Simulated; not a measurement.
# Rh(111) / 1 × (1 Pt(111), 1 Rh(111)) / Rh(111): do interface resistances add?

Do coherent reflections add up in Rh(111) / 1 × (1 Pt(111), 1 Rh(111)) / Rh(111)?

Program: an electronic-structure code. Level of theory: plane-wave DFT, PBE, PAW files; ballistic transport by layer matching (Landauer), zero bias. Results are calculated unless marked as measured.

## 1. The structure

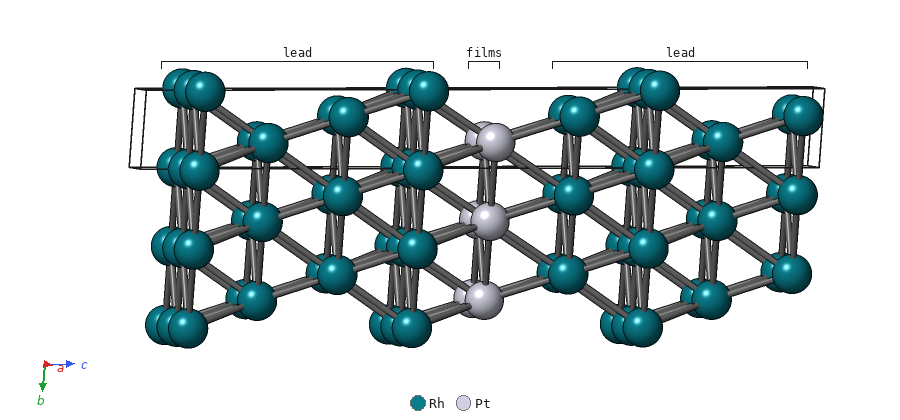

The cell as given, from the side, with the c axis across the page (rhodium blue, platinum light grey). 2×3×1 cells are drawn. Some periodic images of atoms are drawn too.

The cell holds 9 atoms: 8 Rh and 1 Pt. Cell: a = 2.689 Å, b = 2.689 Å, c = 19.974 Å, α = 90.0°, β = 90.0°, γ = 120.0°. It derives from Rh and Pt. Regions: lead, 8 atoms (8 Rh); films, 1 atom (1 Pt). The structure is stacked along c, and the current runs across the ab planes.

Coordinates:

```cif
data_structure
_symmetry_space_group_name_H-M 'P 1'
_symmetry_Int_Tables_number 1
_cell_length_a 2.6892
_cell_length_b 2.6892
_cell_length_c 19.9736
_cell_angle_alpha 90.000
_cell_angle_beta 90.000
_cell_angle_gamma 120.000
_cell_volume 125.09
loop_
_atom_site_label
_atom_site_type_symbol
_atom_site_fract_x
_atom_site_fract_y
_atom_site_fract_z
_atom_site_occupancy
Rh1 Rh 0.00000 0.00000 0.05497 1
Rh2 Rh 0.33333 0.66667 0.16490 1
Rh3 Rh 0.66667 0.33333 0.27483 1
Rh4 Rh 0.00000 0.00000 0.38476 1
Pt5 Pt 0.33333 0.66667 0.50000 1
Rh6 Rh 0.66667 0.33333 0.61524 1
Rh7 Rh 0.00000 0.00000 0.72517 1
Rh8 Rh 0.33333 0.66667 0.83510 1
Rh9 Rh 0.66667 0.33333 0.94503 1
```

## 2. With 1 film

The film is laid into the lead at the lead's in-plane lattice, and the cell closes on the lead's own image. The mesh across the current, 32×32, is finer than the density's, because channels open and close sharply across the zone. Energies from -1 to 1 eV in steps of 0.036 eV cover the slope of the Fermi function at 300 K, so the program can form a conductance.

File input.yaml:

```yaml
crystal:
  lattice:
    - [2.6891977995, 0.0, 0.0]
    - [-1.3445988998, 2.3289136102, 0.0]
    - [0.0, 0.0, 19.9735653556]
  atoms:
    - { symbol: Rh, position: [0.0, 0.0, 0.0549656701] }
    - { symbol: Rh, position: [0.3333333333, 0.6666666667, 0.1648970103] }
    - { symbol: Rh, position: [0.6666666667, 0.3333333333, 0.2748283506] }
    - { symbol: Rh, position: [0.0, 0.0, 0.3847596908] }
    - { symbol: Pt, position: [0.3333333333, 0.6666666667, 0.5] }
    - { symbol: Rh, position: [0.6666666667, 0.3333333333, 0.6152403092] }
    - { symbol: Rh, position: [0.0, 0.0, 0.7251716494] }
    - { symbol: Rh, position: [0.3333333333, 0.6666666667, 0.8351029897] }
    - { symbol: Rh, position: [0.6666666667, 0.3333333333, 0.9450343299] }
kpoints:
  mp_grid: { grid: [16, 16, 2] }
hamiltonian:
  xc: pbe
scf:
  occupations: { method: fermi_dirac, width: 0.1 }
output:
  transmission: { leads: [[0, 1]], kmesh: [32, 32], e_range: [-1.0, 1.0], de: 0.036 }
  write_potential: true
  write_density: true
  volumetric_format: npy
  elf: true
```

Command:

```
$ dft run input.yaml --threads 4 --pin off --max-ram 8192MiB --backend cpu --events-out ev --progress --plain --runs-dir out
```

Numbers of over 12 decimals in the logs are rounded to 6 here.

The program printed:

```text
Engine: dft, aarch64-unknown-linux-gnu
Pseudopotentials: kind: paw
Pseudopotential: Rh, paw, valence charge 17, recommended cutoff 420 eV (normal), Rh.paw
Pseudopotential: Pt, paw, valence charge 18, recommended cutoff 420 eV (normal), Pt.paw
Functional definition: PBE
  parameter kappa = 0.804
  parameter beta = 0.066725
  exchange = pbe_x(kappa = kappa, mu = beta*pi^2/3)
  correlation = pbe_c(beta = beta)
Crystal: 9 atoms, lattice volume = 125.093 Å³
Basis set: ecut = 420 eV, 2485 PW (Γ)
Bands: 93, of which v1, the nominal top of the filled ones, is band 77 counted from 1 (76 counted from 0)
Symmetry: 12 space group operations
Space group: P-3m1 (ITA 164), of the structure as read, at distance tolerance 5.0e-5 Å
k-points: 60 of 512
Non-local potential: Rh, projectors of the file, l = 0: 3, l = 1: 2, l = 2: 2, l = 3: 1
Non-local potential: Pt, projectors of the file, l = 0: 3, l = 1: 2, l = 2: 2, l = 3: 1
PAW form: soft (Blöchl's): semilocal exchange-correlation on the pseudo side does not see the compensation charge
PAW one-centre angular grid: Rh, 590 points (default); XC on 64 Gauss nodes
PAW one-centre angular grid: Pt, 590 points (default); XC on 64 Gauss nodes
Initial density: superposition of atomic densities (neutral atoms: chi_scale 0, normalization atom), corrected by the library's trained network
Initial wavefunctions: pseudopotential atomic-orbital guess
Functional: x = pbe(κ = 0.804, μ = 0.219515), c = pbe(β = 0.066725)
SCF iter   1: F=—  HF=-63746.273328 eV  |F-HF|=—  |Δ(HF+E_count)|=         —  Δρ=5.39e-3  dr2=3.67e-1  ethr=1.77e-3  ⟨swp⟩=5.6  Hψ=18235  notcnv=0  defer=96
preconditioner: auto → Kerker (q_TF=auto, 2.824 Å⁻¹)  [metal: Δε(μ)=0.003 eV  Ē_g=6.860 eV  σ=0.100 eV  W_gap=0.01  n_scr=46 (ndim 8)  ℏωp=30.1 eV  f_vac=0.000  D(μ)=12.52/eV (n_scr^D=152)]
SCF iter   2: F=—  HF=-63746.276089 eV  |F-HF|=—  |Δ(HF+E_count)|=   2.76e-3  Δρ=2.61e-3  dr2=1.15e-1  ethr=2.38e-4  ⟨swp⟩=1.1  Hψ=6424  notcnv=0  defer=111
SCF iter   3: F=—  HF=-63746.276126 eV  |F-HF|=—  |Δ(HF+E_count)|=   3.74e-5  Δρ=4.24e-4  dr2=6.84e-3  ethr=7.46e-5  ⟨swp⟩=1.0  Hψ=5431  notcnv=0  defer=111
SCF iter   4: F=—  HF=-63746.276007 eV  |F-HF|=—  |Δ(HF+E_count)|=   1.19e-4  Δρ=1.48e-4  dr2=4.06e-4  ethr=4.44e-6  ⟨swp⟩=1.0  Hψ=5431  notcnv=0  defer=111
SCF iter   5: F=—  HF=-63746.276007 eV  |F-HF|=—  |Δ(HF+E_count)|=   7.27e-7  Δρ=4.96e-5  dr2=2.09e-5  ethr=2.64e-7  ⟨swp⟩=1.0  Hψ=5431  notcnv=0  defer=111
SCF iter   6: F=—  HF=-63746.276001 eV  |F-HF|=—  |Δ(HF+E_count)|=   6.75e-6  Δρ=1.27e-5  dr2=4.92e-7  ethr=1.36e-8  ⟨swp⟩=1.0  Hψ=5431  notcnv=0  defer=111
SCF iter   7: F=-63746.276001 eV  HF=-63746.276001 eV  |F-HF|=3.84e-8  |Δ(HF+E_count)|=   3.14e-8  Δρ=3.86e-6  dr2=4.67e-8  ethr=6.49e-11  ⟨swp⟩=6.7  Hψ=12359  notcnv=0
SCF 1 converged in 7 iterations: F = -63746.276001 eV  dr2 = 4.67e-8
  greatest PAW one-centre occupation: 1.000 electrons in one spin orbital (limit 2), on the Pt atom at site 4 (counted from 0), in its partial waves of l = 0
transmission: 368 of 3672 steps passed
transmission: 736 of 3672 steps passed
[...]
transmission: 3672 of 3672 steps passed
SCF converged after 7 iterations
Free energy (F): -63746.276001 eV
Harris-Foulkes:  -63746.276001 eV  (|F-HF|=3.84e-8)
Internal energy: -63745.862921 eV  (E = F + TS)
E sigma→0 (E₀):  -63746.069461 eV
Entropy (-TS):   -0.413080 eV (-45.898 meV/atom)
Fermi energy:    22.524182 eV
--- Per-component energies (eV) ---
  E_band       = -809.889782
  E_kinetic    = 5227.345700
  E_local      = -13986.081521  (includes V_loc(G=0)·N_el)
  E_nonlocal   = 3036.298670
  E_hartree    = 4951.935248
  E_xc         = -2038.773731
  E_vxc        = -2533.867593  (∫ρ·V_xc dr)
  E_paw        = -38149.385184  (= ΣΔE_a)
  E_vpaw       = -2457.463705  (= ΣTr[D̂ρ^β])
  E_aug_tail   = 0.007033  (compensation charges beyond the density's cutoff)
  E_ewald      = -22787.209135
  E_smearing   = -0.413080  (= −TS)
  E_closure    = 0.000000  (closes the sum)
  Σ components = -63746.276001   (vs F -63746.276001, Δ=0.00e0)
--- Band table (eV; the first three rows and the last of 60) ---
  k-point 0: bands = [... 73 lower, 21.4510, 21.4973, 21.4973, 21.5231, 21.5231, 21.6061, 21.6061, 22.1622, ... 12 higher]
  k-point 1: bands = [... 73 lower, 21.4554, 21.4628, 21.4628, 21.5094, 21.5094, 21.5890, 21.7661, 21.7661, ... 12 higher]
  k-point 2: bands = [... 73 lower, 21.2831, 21.4085, 21.4643, 21.5137, 21.5761, 21.5975, 21.7712, 21.7989, ... 12 higher]
  k-point 59: bands = [... 73 lower, 22.3625, 22.5378, 22.6977, 22.7347, 22.7581, 22.8665, 22.8821, 23.0644, ... 12 higher]
--- Transmission ---
  basis      : 55 plane waves across, 36 finite elements along
  points     : 102, standing for a mesh of 32 x 32
  filling    : by the input's occupations and mesh, since the crystals that have channels conduct as metals do. If one of these is a semiconductor, that mesh has misplaced its level
  energies   : 56 from -1.000000 to 0.980000 eV about the Fermi level, 0.036000 eV apart; the leads are filled to 0.000000 eV, and channels, transmission and decay are at 0.008000 eV
  crystal 0  : Rh1, at the sites [0, 1], period 2.1957 Å, over 17.57 Å; its Hamiltonian steps by up to 9.3 meV
    offset         : up to 0.0000 Å between an atom of the period and one for which it stands
    filled         : 12.6 meV under the level at which it is neutral
    channels       : 1.792969e0 a spin
    conductance    : 2.2237e15 S/m² at 300 K; may be off by some 0.0 % by where its bands' edges are placed, 3.0 % from the k-mesh, 0.3 % from the distance to neutral
    slowest decay  : 0.0841 /Å at (0.4062, 0.1562)
  junction   : crystal 0 to crystal 0, 0.70 to 18.48 Å
    transmission   : 1.351753e0 a spin
    conductance    : 1.6687e15 S/m² at 300 K (1.6963e15 on every other point, 1.6612e15 on every other energy)
    error estimate : 0.4 % from the energy spacing and 0.0 % from band edges of the leads and from resonances (wavevectors taken as independent; lower de), 2.3 % from the k-mesh, 2.8 % from the steps of its leads' Hamiltonians or their offsets (lay more layers), 0.2 % from the distance to neutral
    resistance     : 1.4957e-4 Ω µm² beyond half of each lead's own
```

It took 2.1 min on 4 threads of Arm Neoverse V1, shared host; peak memory 0.82 GiB; 7.5 min of CPU time.

Numbers from this step:

```
free energy                                                                : -63746.2760 eV
energy at zero smearing                                                    : -63746.0695 eV
Fermi energy                                                               : 22.52 eV
cell area                                                                  : 6.263 Å²
step of the lead's potential                                               : 9.3 meV
ballistic conductance of the lead                                          : 2.22e15 S/m²
estimated errors of the lead's conductance                                 : 0, 3, 0.3 % (band edges, k-mesh, distance from neutral)
lead conductance per cell                                                  : 1.797 G₀
conductance of the junction                                                : 1.67e15 S/m²
junction conductance per cell                                              : 1.349 G₀
estimated errors of the junction's conductance                             : 0.4, 0, 2.3, 2.8, 0.2 % (energy step, band edges, k-mesh, leads' steps, distance from neutral)
area resistance that the stack adds (contact term taken off, spin by spin) : 0.1496 fΩ m²
```

Per spin. The transmission, zone mean by energy, zero at the Fermi level:

```csv
energy (eV),"transmission, zone mean"
-1.000,1.34
-0.892,1.34
-0.784,1.32
-0.640,1.34
-0.532,1.33
-0.424,1.33
-0.316,1.32
-0.172,1.32
-0.064,1.34
0.008,1.35
0.044,1.36
0.080,1.37
0.152,1.34
0.296,1.29
0.404,1.19
0.512,1.10
0.620,0.910
0.764,0.759
0.872,0.632
0.980,0.520
```

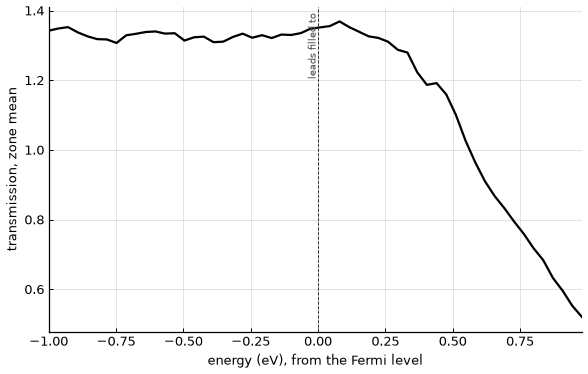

Transmission, zone mean, plotted against energy.

Per spin. Open channels, zone mean, lead against energy, zero at the Fermi level:

```csv
energy (eV),"open channels, zone mean, lead"
-1.000,1.80
-0.784,1.69
-0.604,1.73
-0.388,1.71
-0.208,1.68
0.008,1.79
0.188,1.87
0.404,1.96
0.584,1.62
0.800,1.02
```

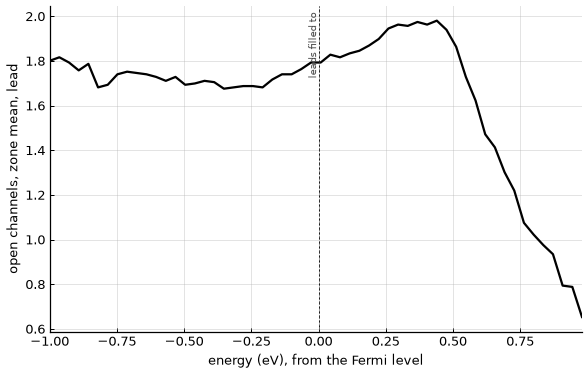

Open channels, zone mean, lead against energy.

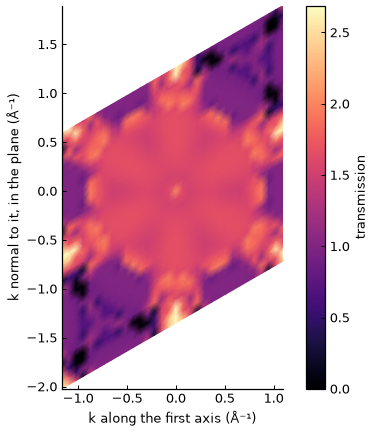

Transmission over k1 and k2. At 0.0080 eV from the Fermi level.

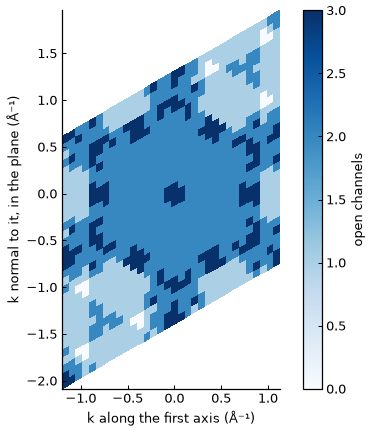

Open channels over k1 and k2. At 0.0080 eV from the Fermi level.

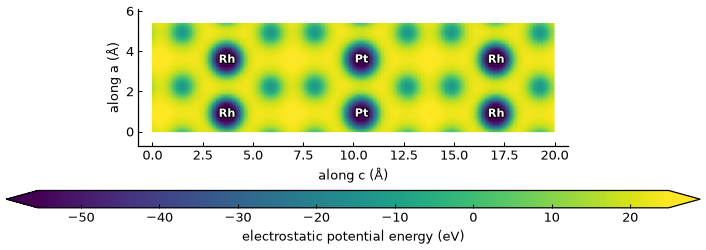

Electrostatic potential energy in the ca plane at fractional y = 0.667, with atoms of Rh and Pt within 0.2 Å of it. With pseudopotentials it is smooth inside the atoms' cores, unlike the true potential.

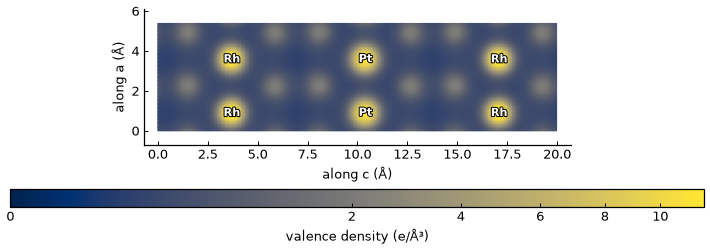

Valence density in the ca plane at fractional y = 0.667, with atoms of Rh and Pt within 0.2 Å of it. It is the smooth field of the valence electrons, not physical close to the nuclei. The colour scale is stretched toward low values.

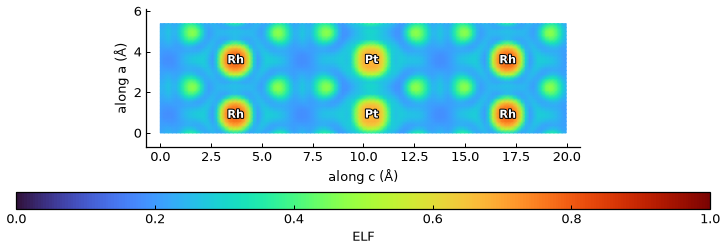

ELF in the ca plane at fractional y = 0.667, with atoms of Rh and Pt within 0.2 Å of it. It is the smooth field of the valence electrons, not physical close to the nuclei.

The lead's potential steps by 9.3 meV from period to period, small in itself. The program estimates the junction's conductance to 2.3 % from the k-mesh, 0.2 % from the leads' distance from neutral and 2.8 % from their steps.

By hand: 1/G − 1/G_lead = 1/1.669 − 1/2.224 = 0.150 fΩ m² with G in 10¹⁵ S/m².

## 3. With 2 films, k-mesh 16×16×1, bilayers 2

The stack now holds 2 films; the k-mesh follows the cell, and the energies span -0.27 to 0.27 eV.

System of this step: Rh(111) / 2 × (1 Pt(111), 1 Rh(111)) / Rh(111). The cell holds 11 atoms: 9 Rh and 2 Pt. Its edges and angles: a = 2.689 Å, b = 2.689 Å, c = 24.626 Å, α = 86.9°, β = 93.1°, γ = 120.0°. It derives from Rh and Pt. Regions: lead, 8 atoms (8 Rh); films, 3 atoms (2 Pt and 1 Rh). The structure is stacked along c, and the current runs across the ab planes.

File input.yaml:

```yaml
crystal:
  lattice:
    - [2.6891977995, 0.0, 0.0]
    - [-1.3445988998, 2.3289136102, 0.0]
    - [-1.3445988998, 0.7763045367, 24.5770850498]
  atoms:
    - { symbol: Rh, position: [0.0148900273, 0.9851099727, 0.044670082] }
    - { symbol: Rh, position: [0.3780034153, 0.6219965847, 0.134010246] }
    - { symbol: Rh, position: [0.7411168033, 0.2588831967, 0.22335041] }
    - { symbol: Rh, position: [0.1042301913, 0.8957698087, 0.312690574] }
    - { symbol: Pt, position: [0.4687817623, 0.5312182377, 0.406345287] }
    - { symbol: Rh, position: [0.8333333333, 0.1666666667, 0.5] }
    - { symbol: Pt, position: [0.1978849043, 0.8021150957, 0.593654713] }
    - { symbol: Rh, position: [0.5624364753, 0.4375635247, 0.687309426] }
    - { symbol: Rh, position: [0.9255498633, 0.0744501367, 0.77664959] }
    - { symbol: Rh, position: [0.2886632513, 0.7113367487, 0.865989754] }
    - { symbol: Rh, position: [0.6517766393, 0.3482233607, 0.955329918] }
kpoints:
  mp_grid: { grid: [16, 16, 1] }
hamiltonian:
  xc: pbe
scf:
  occupations: { method: fermi_dirac, width: 0.1 }
output:
  transmission:
    leads: [[0, 1]]
    kmesh: [32, 32]
    e_range: [-0.27, 0.27]
    de: 0.036
  write_potential: true
  write_density: true
  volumetric_format: npy
```

The program printed:

```text
[...]
--- Transmission ---
  basis      : 55 plane waves across, 44 finite elements along
  points     : 273, standing for a mesh of 32 x 32
[...]
filled         : 10.2 meV under the level at which it is neutral
    channels       : 1.792969e0 a spin
[...]
slowest decay  : 0.0598 /Å at (0.4062, 0.1875)
  junction   : crystal 0 to crystal 0, 0.70 to 23.08 Å
    transmission   : 1.294441e0 a spin
[...]
resistance     : 1.7382e-4 Ω µm² beyond half of each lead's own
[key lines of the parts left out:]
SCF converged after 8 iterations
Free energy (F): -82672.161923 eV
Fermi energy:    22.612038 eV
```

It took 3.3 min on 4 threads; peak memory 1.2 GiB.

Numbers from this step:

```
free energy                                                                : -82672.1619 eV
energy at zero smearing                                                    : -82671.8987 eV
Fermi energy                                                               : 22.61 eV
step of the lead's potential                                               : 9 meV
estimated errors of the lead's conductance                                 : 0, 3, 0.2 % (band edges, k-mesh, distance from neutral)
lead conductance per cell                                                  : 1.798 G₀
conductance of the junction                                                : 1.60e15 S/m²
junction conductance per cell                                              : 1.297 G₀
estimated errors of the junction's conductance                             : 0.6, 0.2, 2.2, 4.9, 0.2 % (energy step, band edges, k-mesh, leads' steps, distance from neutral)
area resistance that the stack adds (contact term taken off, spin by spin) : 0.1738 fΩ m²
```

Per spin. Table of transmission, zone mean by energy, zero at the Fermi level:

```csv
energy (eV),"transmission, zone mean"
-0.270,1.30
-0.234,1.32
-0.198,1.35
-0.162,1.36
-0.126,1.34
-0.090,1.32
-0.054,1.30
-0.018,1.29
0.018,1.29
0.054,1.29
0.090,1.26
0.126,1.20
0.162,1.13
0.198,1.08
0.234,1.05
0.270,1.03
```

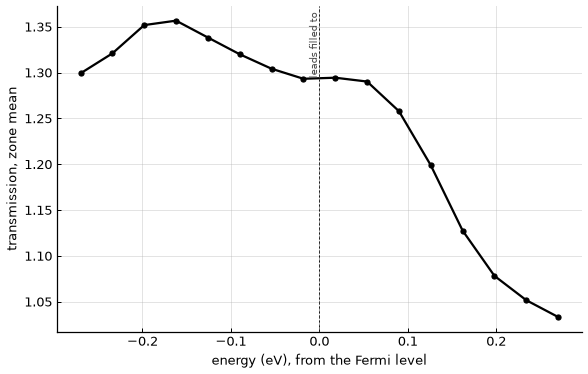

Transmission, zone mean against energy.

The conductance of the junction is 1.6e15 S/m², 3.9 % under the 1.7e15 S/m² of the last finished run, no more than the error estimates, leads' steps apart, of 2.3 and 2.2 % together.

## 4. With 4 films, k-mesh 16×16×1, bilayers 4

The stack now holds 4 films; the k-mesh follows the cell, and the energies span -0.27 to 0.27 eV.

System of this step: Rh(111) / 4 × (1 Pt(111), 1 Rh(111)) / Rh(111). The cell holds 15 atoms: 11 Rh and 4 Pt. Its edges and angles: a = 2.689 Å, b = 2.689 Å, c = 33.784 Å, α = 90.0°, β = 90.0°, γ = 120.0°. It derives from Rh and Pt. Regions: lead, 8 atoms (8 Rh); films, 7 atoms (4 Pt and 3 Rh). The structure is stacked along c, and the current runs across the ab planes.

input.yaml, the sections that differ from step 3:

```yaml
crystal:
  lattice:
    - [2.6891977995, 0.0, 0.0]
    - [-1.3445988998, 2.3289136102, 0.0]
    - [0.0, 0.0, 33.7841244384]
  atoms:
    - { symbol: Rh, position: [0.0, 0.0, 0.0324963403] }
    - { symbol: Rh, position: [0.3333333333, 0.6666666667, 0.0974890209] }
    - { symbol: Rh, position: [0.6666666667, 0.3333333333, 0.1624817015] }
    - { symbol: Rh, position: [0.0, 0.0, 0.2274743821] }
    - { symbol: Pt, position: [0.3333333333, 0.6666666667, 0.2956057866] }
    - { symbol: Rh, position: [0.6666666667, 0.3333333333, 0.363737191] }
    - { symbol: Pt, position: [0.0, 0.0, 0.4318685955] }
    - { symbol: Rh, position: [0.3333333333, 0.6666666667, 0.5] }
    - { symbol: Pt, position: [0.6666666667, 0.3333333333, 0.5681314045] }
    - { symbol: Rh, position: [0.0, 0.0, 0.636262809] }
    - { symbol: Pt, position: [0.3333333333, 0.6666666667, 0.7043942134] }
    - { symbol: Rh, position: [0.6666666667, 0.3333333333, 0.7725256179] }
    - { symbol: Rh, position: [0.0, 0.0, 0.8375182985] }
    - { symbol: Rh, position: [0.3333333333, 0.6666666667, 0.9025109791] }
    - { symbol: Rh, position: [0.6666666667, 0.3333333333, 0.9675036597] }
# kpoints, hamiltonian, scf, output: as in step 3
```

The program printed:

```text
[...]
Crystal: 15 atoms, lattice volume = 211.587 Å³
Basis set: ecut = 420 eV, 4199 PW (Γ)
Bands: 156, of which v1, the nominal top of the filled ones, is band 130 counted from 1 (129 counted from 0)
Symmetry: 12 space group operations
[...]
k-points: 30 of 256
[...]
--- Transmission ---
  basis      : 55 plane waves across, 61 finite elements along
  points     : 102, standing for a mesh of 32 x 32
[...]
filled         : 14.5 meV under the level at which it is neutral
    channels       : 1.792969e0 a spin
[...]
slowest decay  : 0.0726 /Å at (0.4062, 0.1875)
  junction   : crystal 0 to crystal 0, 0.70 to 32.29 Å
    transmission   : 1.323125e0 a spin
[...]
resistance     : 1.7469e-4 Ω µm² beyond half of each lead's own
[key lines of the parts left out:]
SCF converged after 9 iterations
Free energy (F): -120523.966791 eV
Fermi energy:    22.707281 eV
```

Run time: 2.2 min. Hardware: 4 threads; peak memory 1.3 GiB; 6.2 min of CPU time.

Numbers from this step:

| Quantity | Value |
| --- | --- |
| free energy | -120523.9668 eV |
| energy at zero smearing | -120523.6040 eV |
| Fermi energy | 22.71 eV |
| step of the lead's potential | 9.2 meV |
| estimated errors of the lead's conductance | 0, 3, 0.3 % (band edges, k-mesh, distance from neutral) |
| lead conductance per cell | 1.797 G₀ |
| junction conductance per cell | 1.294 G₀ |
| estimated errors of the junction's conductance | 0.6, 0.3, 2.1, 5.2, 0.3 % (energy step, band edges, k-mesh, leads' steps, distance from neutral) |
| area resistance that the stack adds (contact term taken off, spin by spin) | 0.1747 fΩ m² |

Per spin. The transmission, zone mean by energy, zero at the Fermi level:

```csv
energy (eV),"transmission, zone mean"
-0.270,1.24
-0.234,1.25
-0.198,1.28
-0.162,1.26
-0.126,1.29
-0.090,1.29
-0.054,1.29
-0.018,1.29
0.018,1.32
0.054,1.28
0.090,1.22
0.126,1.12
0.162,1.10
0.198,1.04
0.234,0.948
0.270,0.899
```

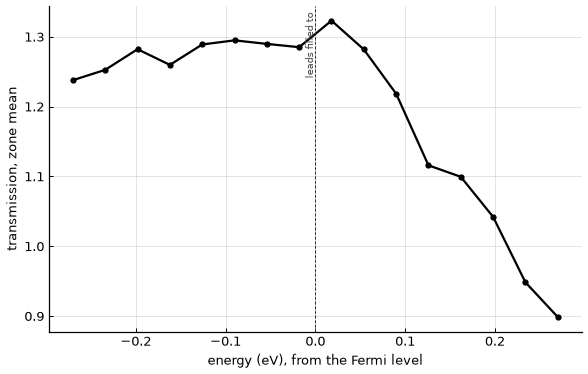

Transmission, zone mean against energy.

The conductance of the junction is 1.6e15 S/m², 0.20 % under the 1.6e15 S/m² of the last finished run, within the error estimates, leads' steps apart, of 2.2 and 2.1 %.

[end of part 1 of 2]

[Logs are printed without paths, hosts, clocks, repeated set-up lines and the standing remarks that a program may print on its own settings, such as how far it seeks lower states.]

[Hosts, paths, dates, database ids (printed as entryN), source tags and the programs' standing remarks are cut or masked in the printed files.]
